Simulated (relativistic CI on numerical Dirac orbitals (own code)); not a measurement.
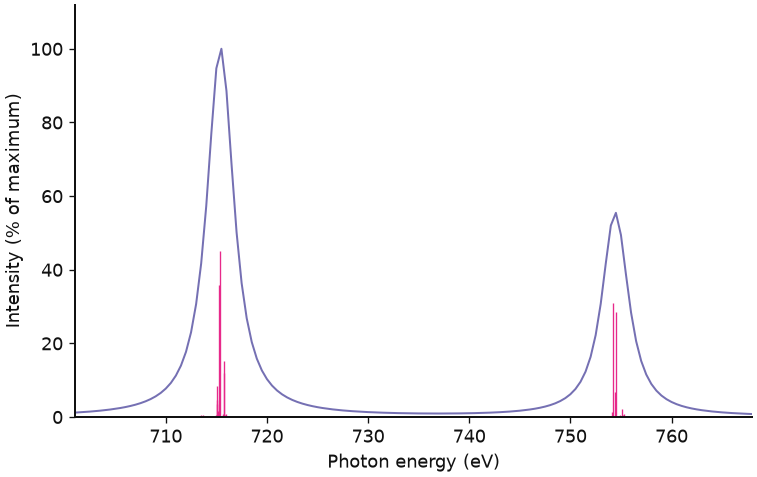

Computed core-level spectrum (absorption) of an ion of charge +5 in a field of D4h symmetry with B20 = −5,860, B40 = 2,740, B44 = 5,760, B60 = 3,070, B64 = 2,180 cm⁻¹ (Wybourne parameters). Sticks are the strongest transitions, on a scale of their own. Multiplet model: relativistic Dirac–Coulomb–Breit theory, one configuration a step, Slater integrals scaled by 1, 300 K, Voigt broadening (Lorentzian 3 eV, Gaussian 0.5 eV full widths), computed with a radial Dirac CI code.

Which element and which edge or line is it?

N₄,₅ X-ray absorption of Pa⁵⁺, initial configuration [Rn]. The main maxima lie at 715.4 eV (100) and 754.4 eV (55), heights in % of the largest; the centroid is at 729.2 eV. The lower edge holds 0.65 of the intensity (branching ratio, edges parted at 735 eV), and the core spin-orbit splitting of the orbitals is 40.3 eV. The ground state has S = 0.00.

Known limits: free-ion energies, so absolute edge positions are off by a few eV from solids.
